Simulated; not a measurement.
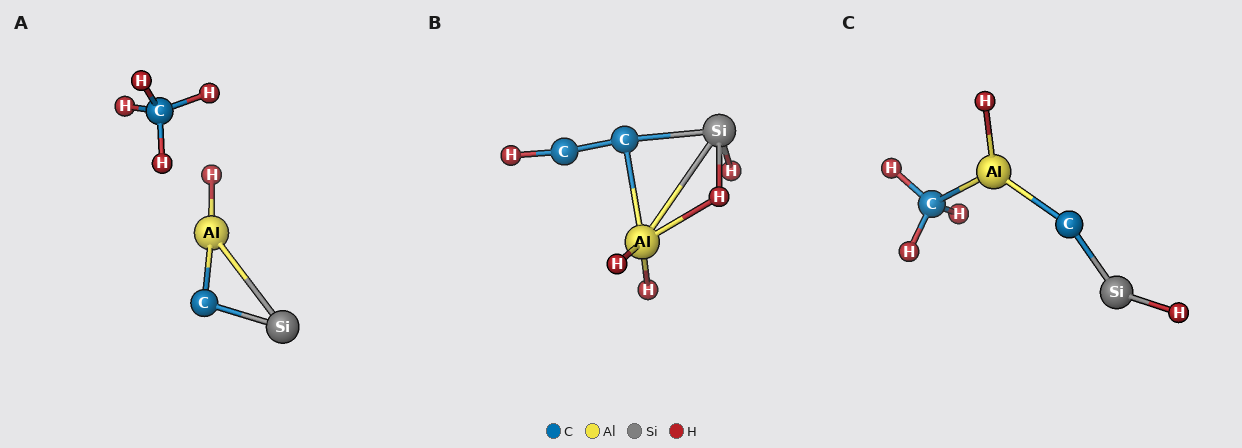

3 stationary structures of one formula. Geometries: PBE0-D4/def2-TZVP. Electronic energies: RHF-CCSD(T) (frozen core)/def2-TZVPP, without zero-point energy. No frequency run is at hand to confirm each as a minimum. Each is one conformer, not always the lowest.

> Which is lowest in energy, and by how much?

B is lowest; A lies 40.6 kJ/mol above it, C lies 55.6 kJ/mol above it.

Cost: 3 timed runs behind this (CCSD(T)/def2-TZVPP; inputs of 9 atoms) needed 54 to 66 s of wall time each, on 2 threads of Arm Neoverse V2 or Intel Xeon Platinum 8175M. The hosts were shared, and the program was a development build.
